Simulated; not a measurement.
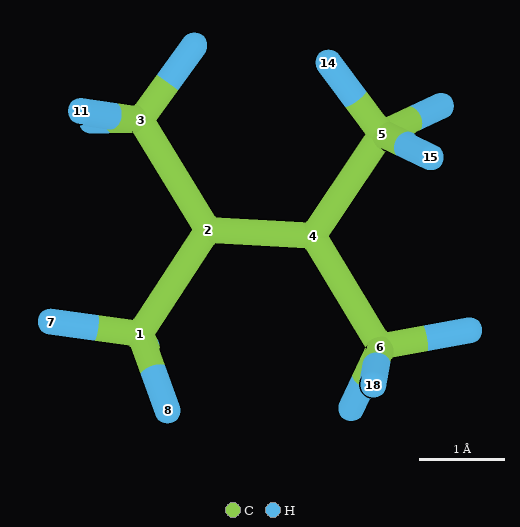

**Figure 1.** The structure as given in the input (stick view, seen at a tilt; atoms are numbered from 1 in the order of the input).

## Geometry relaxation of C6H12 (charge +1) (part 1 of 2)

- system: C6H12 (2,3-dimethyl-2-butene), charge +1, multiplicity 2
- method: HF/STO-3G, UHF

The geometry was optimised with HF/STO-3G. Figures and captions count atoms from 1; the log counts them from 0 in places.

The program's output
```
The last accepted step is kept in runs//last_step.txt (removed where the run ends without a failure and the disk answers)
Functional definition: HF
  name "HF"
  exchange = exact_x
  correlation = 0
644 factors; integrals over basis functions are off by at most 1.2e-5 eV
mean field evaluation 1: about -6289.2423 eV, gradient 1.3e1 eV
mean field evaluation 2: about -6289.4864 eV, gradient 1.2e1 eV
mean field evaluation 4: about -6290.8762 eV, gradient 1.2e0 eV
mean field evaluation 8: about -6290.8988 eV, gradient 3.5e-4 eV
mean field -6290.89882443 eV, -231.1862676734 hartree, gradient 1.9e-5 eV, S^2 0.756007; 0 other end points of the search recorded, 0 dependent functions left out
the calculation of the forces begins
reference -6290.89882443 eV, -231.1862676734 hartree; 24, 23 occupied and 18, 19 virtual orbitals, 644 factors
relax step   1: F+E_penalty+E_count = -6290.89882443 eV  Δ(F+E_penalty+E_count) = +0.000e0 eV  max|allowed force component| = 6.521e0 eV/Å  Δτ_max = 0.0000 Å  (31 SCF iters, accepted)
these checks for a lower state are left out or cut short: starts, cluster_reference, orbital_swaps, neighbouring_geometries, increment
644 factors; integrals over basis functions are off by at most 1.4e-5 eV
mean field evaluation 16: about -6291.4377 eV, gradient 2.7e-5 eV
mean field -6291.43768035 eV, -231.2060702633 hartree, gradient 2.7e-5 eV, S^2 0.757246; 0 other end points of the search recorded, 0 dependent functions left out
the calculation of the forces begins
reference -6291.43768035 eV, -231.2060702633 hartree; 24, 23 occupied and 18, 19 virtual orbitals, 644 factors
relax step   2: F+E_penalty+E_count = -6291.43768035 eV  Δ(F+E_penalty+E_count) = -5.389e-1 eV  max|allowed force component| = 6.433e-1 eV/Å  Δτ_max = 0.1076 Å  (33 SCF iters, accepted)
these checks for a lower state are left out or cut short: starts, cluster_reference, orbital_swaps, neighbouring_geometries, increment
644 factors; integrals over basis functions are off by at most 1.4e-5 eV
mean field -6291.45829138 eV, -231.2068277046 hartree, gradient 2.5e-5 eV, S^2 0.757485; 0 other end points of the search recorded, 0 dependent functions left out
the calculation of the forces begins
reference -6291.45829138 eV, -231.2068277046 hartree; 24, 23 occupied and 18, 19 virtual orbitals, 644 factors
relax step   3: F+E_penalty+E_count = -6291.45829138 eV  Δ(F+E_penalty+E_count) = -2.061e-2 eV  max|allowed force component| = 6.254e-2 eV/Å  Δτ_max = 0.0648 Å  (27 SCF iters, accepted)
these checks for a lower state are left out or cut short: starts, cluster_reference, orbital_swaps, neighbouring_geometries, increment
644 factors; integrals over basis functions are off by at most 1.7e-5 eV
mean field evaluation 32: about -6291.4684 eV, gradient 2.5e-5 eV
mean field -6291.46835568 eV, -231.2071975606 hartree, gradient 2.5e-5 eV, S^2 0.757451; 0 other end points of the search recorded, 0 dependent functions left out
the calculation of the forces begins
reference -6291.46835568 eV, -231.2071975606 hartree; 24, 23 occupied and 18, 19 virtual orbitals, 644 factors
relax step   4: F+E_penalty+E_count = -6291.46835568 eV  Δ(F+E_penalty+E_count) = -1.006e-2 eV  max|allowed force component| = 2.886e-2 eV/Å  Δτ_max = 0.1291 Å  (32 SCF iters, accepted)
these checks for a lower state are left out or cut short: starts, cluster_reference, orbital_swaps, neighbouring_geometries, increment
644 factors; integrals over basis functions are off by at most 1.7e-5 eV
mean field -6291.46981981 eV, -231.2072513665 hartree, gradient 2.1e-5 eV, S^2 0.757554; 0 other end points of the search recorded, 0 dependent functions left out
the calculation of the forces begins
reference -6291.46981981 eV, -231.2072513665 hartree; 24, 23 occupied and 18, 19 virtual orbitals, 644 factors
relax step   5: F+E_penalty+E_count = -6291.46981981 eV  Δ(F+E_penalty+E_count) = -1.464e-3 eV  max|allowed force component| = 3.499e-2 eV/Å  Δτ_max = 0.0485 Å  (27 SCF iters, accepted)
these checks for a lower state are left out or cut short: starts, cluster_reference, orbital_swaps, neighbouring_geometries, increment
644 factors; integrals over basis functions are off by at most 1.7e-5 eV
mean field -6291.47037184 eV, -231.2072716532 hartree, gradient 2.7e-5 eV, S^2 0.757549; 0 other end points of the search recorded, 0 dependent functions left out
the calculation of the forces begins
reference -6291.47037184 eV, -231.2072716532 hartree; 24, 23 occupied and 18, 19 virtual orbitals, 644 factors
relax step   6: F+E_penalty+E_count = -6291.47037184 eV  Δ(F+E_penalty+E_count) = -5.520e-4 eV  max|allowed force component| = 4.954e-2 eV/Å  Δτ_max = 0.0328 Å  (27 SCF iters, accepted)
these checks for a lower state are left out or cut short: starts, cluster_reference, orbital_swaps, neighbouring_geometries, increment
644 factors; integrals over basis functions are off by at most 1.7e-5 eV
mean field -6291.47057413 eV, -231.2072790872 hartree, gradient 2.4e-5 eV, S^2 0.757563; 0 other end points of the search recorded, 0 dependent functions left out
the calculation of the forces begins
reference -6291.47057413 eV, -231.2072790872 hartree; 24, 23 occupied and 18, 19 virtual orbitals, 644 factors
relax step   7: F+E_penalty+E_count = -6291.47057413 eV  Δ(F+E_penalty+E_count) = -2.023e-4 eV  max|allowed force component| = 4.221e-2 eV/Å  Δτ_max = 0.0159 Å  (29 SCF iters, accepted)
these checks for a lower state are left out or cut short: starts, cluster_reference, orbital_swaps, neighbouring_geometries, increment
644 factors; integrals over basis functions are off by at most 1.7e-5 eV
mean field -6291.47076998 eV, -231.2072862849 hartree, gradient 2.4e-5 eV, S^2 0.757547; 0 other end points of the search recorded, 0 dependent functions left out
the calculation of the forces begins
reference -6291.47076998 eV, -231.2072862849 hartree; 24, 23 occupied and 18, 19 virtual orbitals, 644 factors
relax step   8: F+E_penalty+E_count = -6291.47076998 eV  Δ(F+E_penalty+E_count) = -1.959e-4 eV  max|allowed force component| = 1.994e-3 eV/Å  Δτ_max = 0.0097 Å  (28 SCF iters, accepted)
644 factors; integrals over basis functions are off by at most 1.7e-5 eV
mean field evaluation 64: about -6291.4708 eV, gradient 1.8e-4 eV
```

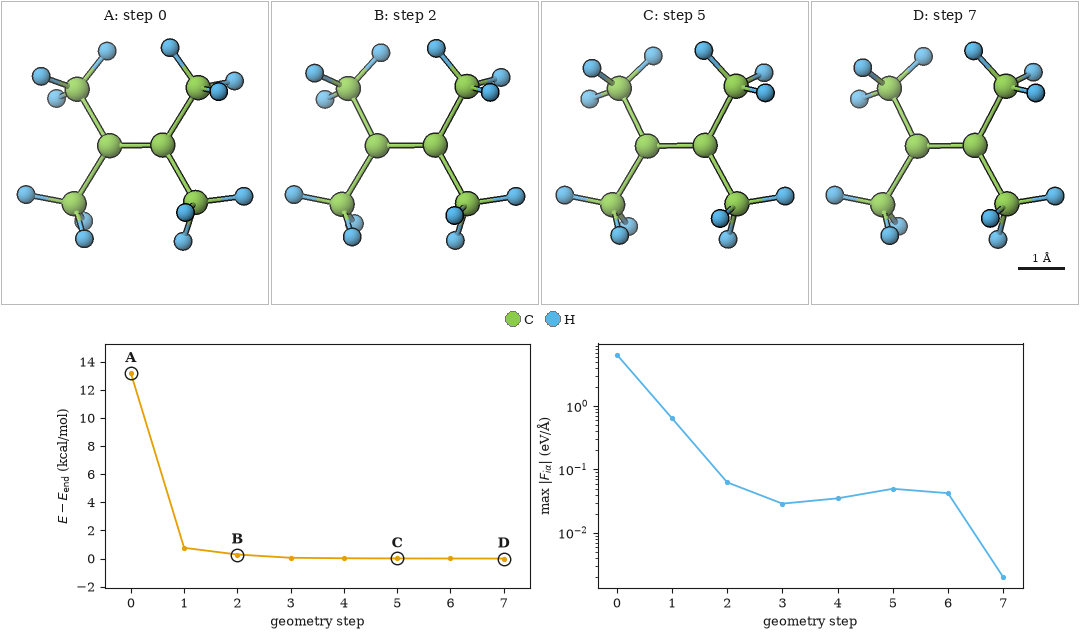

**Figure 2.** Frames of the relaxation (ball-and-stick view, seen at a tilt) above the curves, on which the letters mark them (the first geometry is step 0 here and step 1 in the log).

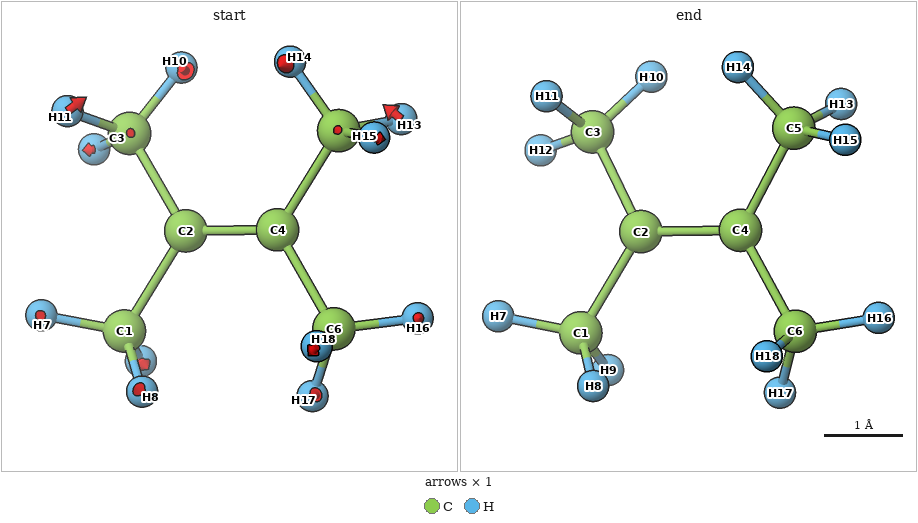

**Figure 3.** Before (left) and after (right) the relaxation, at one scale (ball-and-stick view, seen at a tilt). The red arrows give the displacements, at true length. The largest moves after the best rigid fit, 0.33 Å, are those of H10 and H14. By element the largest moves are H 0.33 Å, C 0.09 Å. Among the contacts that change: C2–C4 1.321 → 1.443 Å, C1–C2 1.531 → 1.522 Å. Among the angles that change: C5–C4–C6 112.7° → 117.9°, C2–C4–C5 124.1° → 121.1°, C4–C6–H18 110.9° → 108.3°. After 7 geometry steps the energy has fallen by 13.2 kcal/mol. The largest force component goes from 6.5 to 0.002 eV/Å. (Atoms are counted from 1 in the order of the input.)

```
mean field -6291.47076998 eV, -231.2072862849 hartree, gradient 2.4e-5 eV, S^2 0.757547; 1 other end points of the search recorded, 0 dependent functions left out
the calculation of the forces begins
reference -6291.47076998 eV, -231.2072862849 hartree; 24, 23 occupied and 18, 19 virtual orbitals, 644 factors
Total energy: -6291.47076998 eV, -231.2072862849 hartree
Atom 0 at     0.476976    -1.670574     0.971516 Å, force     0.001746     0.000971    -0.000027 eV/Å
Atom 1 at     0.518909    -0.501274    -0.001619 Å, force    -0.001033     0.000941     0.000686 eV/Å
Atom 2 at     1.686743    -0.424468    -0.974108 Å, force    -0.001035    -0.001423     0.000517 eV/Å
Atom 3 at    -0.517623     0.502635    -0.000597 Å, force     0.000390    -0.001470     0.000074 eV/Å
Atom 4 at    -0.583859     1.565073    -1.087977 Å, force    -0.000114     0.000047     0.001994 eV/Å
Atom 5 at    -1.579217     0.530669     1.089433 Å, force    -0.000603    -0.000009    -0.001746 eV/Å
Atom 6 at     1.041508    -2.506176     0.567103 Å, force    -0.000388    -0.000378    -0.000311 eV/Å
Atom 7 at    -0.542166    -1.980278     1.184664 Å, force    -0.000418     0.000512     0.000644 eV/Å
Atom 8 at     0.949936    -1.356535     1.905222 Å, force     0.000386     0.000053    -0.000379 eV/Å
Atom 9 at     1.948360     0.602488    -1.211609 Å, force     0.000297     0.000861     0.000459 eV/Å
Atom 10 at     1.398311    -0.935738    -1.895878 Å, force    -0.000862     0.001083    -0.000183 eV/Å
Atom 11 at     2.547143    -0.938880    -0.554686 Å, force     0.000973    -0.000050    -0.000230 eV/Å
Atom 12 at     0.033737     2.411411    -0.777300 Å, force     0.001000    -0.000709    -0.000354 eV/Å
Atom 13 at    -0.213909     1.193524    -2.039103 Å, force     0.000019    -0.000760    -0.000737 eV/Å
Atom 14 at    -1.607318     1.913042    -1.198539 Å, force    -0.000523     0.000395    -0.000561 eV/Å
Atom 15 at    -1.977003     1.536782     1.189522 Å, force     0.000149     0.000341     0.000572 eV/Å
Atom 16 at    -1.185892     0.190936     2.043275 Å, force    -0.000097    -0.000680     0.000094 eV/Å
Atom 17 at    -2.394654    -0.132611     0.790673 Å, force     0.000112     0.000275    -0.000511 eV/Å
Dipole moment:    -0.000266    -0.000288     0.000380 e Å
```

Trajectory as extended XYZ (Å, eV, eV/Å), 8 frames, from step=1 to step=8
```
18
Properties=species:S:1:pos:R:3:forces:R:3 step=1 energy=-6290.89882
C     0.5132   -1.6218    0.9835   -0.4701  -0.3799  -0.0969
C     0.4740   -0.4598   -0.0128    6.4829  -6.4085  -0.0187
C     1.6369   -0.4925   -1.0059    0.2771   0.5847  -0.0249
C    -0.4661    0.4679   -0.0024   -6.5211   6.3699   0.0921
C    -0.5561    1.6103   -1.0156    0.0484  -0.2396  -0.5982
C    -1.5922    0.5059    1.0342    0.2280   0.1167   0.5594
H     0.9398   -2.5011    0.5096    0.1347   0.0843  -0.1342
H    -0.4731   -1.8851    1.3473   -0.1126   0.0994   0.0228
H     1.1373   -1.3772    1.8414    0.1290   0.3202  -0.0090
H     1.8069    0.4656   -1.4813   -0.0810   0.0856  -0.0254
H     1.4583   -1.2327   -1.7837   -0.2880  -0.1703   0.0434
H     2.5509   -0.7762   -0.4908   -0.0656  -0.1408   0.1763
H    -0.1877    2.5387   -0.5828    0.0951  -0.0327   0.3225
H     0.0052    1.4111   -1.9201    0.1016  -0.0661  -0.0117
H    -1.5938    1.7712   -1.2954   -0.1267  -0.0591   0.1873
H    -1.8673    1.5356    1.2436    0.0357   0.0937  -0.1838
H    -1.3057    0.0408    1.9702    0.0915  -0.1180   0.0118
H    -2.4807   -0.0007    0.6612    0.0413  -0.1395  -0.3127
```

The run behind this (18 atoms in its input) needed 14 s of wall time on one thread of Arm Neoverse V1. The command was `dft run run.yaml --threads 1 --pin off --max-ram 3480MiB --events-out events.jsonl --progress --plain --runs-dir runs`. The host was shared, and the program was a development build.
